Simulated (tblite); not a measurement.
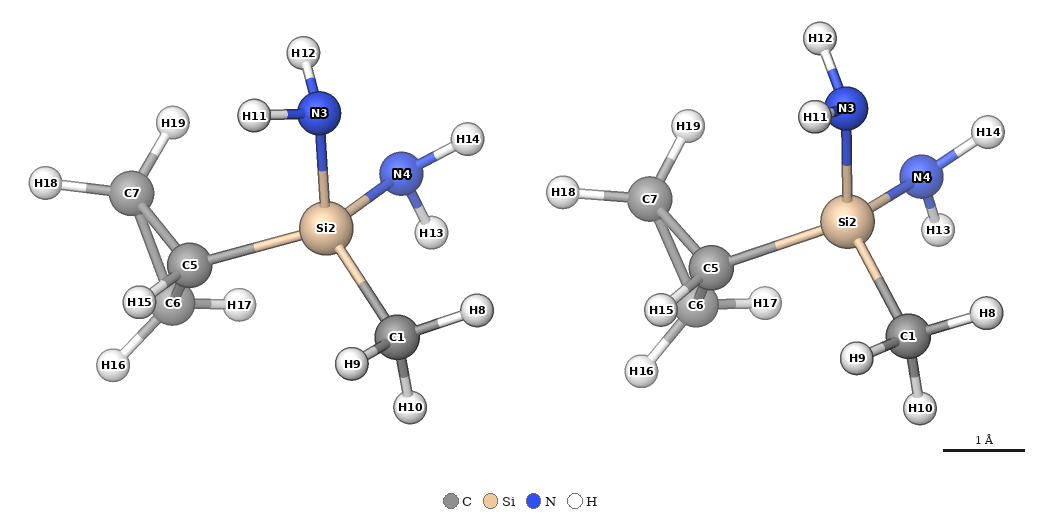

Two geometries of C$_{4}$H$_{12}$N$_{2}$Si, drawn at one scale. One is the start of a relaxation, the other its converged end. Style: ball-and-stick. Shown from a free direction.

The calculation used GFN2-xTB geometry optimisation, gas phase in tblite 0.8.0. 

Q: Which one is relaxed?

A: The right one is the relaxed one. The atom that moves furthest after the best rigid fit is H11 (0.65 Å). Largest moves by element: H 0.65 Å, N 0.17 Å, C 0.16 Å, Si 0.09 Å. Near-neighbour distances that change, for instance: C1–Si2 1.830 → 1.905 Å, Si2–N3 1.668 → 1.733 Å, Si2–N4 1.686 → 1.732 Å, Si2–C5 1.855 → 1.893 Å. Bond angles that change, for instance: Si2–N3–H12 107.2° → 117.2°, Si2–N4–H14 107.8° → 116.8°, N3–Si2–N4 94.1° → 102.3°. Among other motions, torsion angles change about Si2–N3 by about 20°. After 70 geometry steps the energy has fallen by 13.9 kcal/mol. Cost: 0.87 s on 1 thread of Arm Neoverse N1 (shared host).
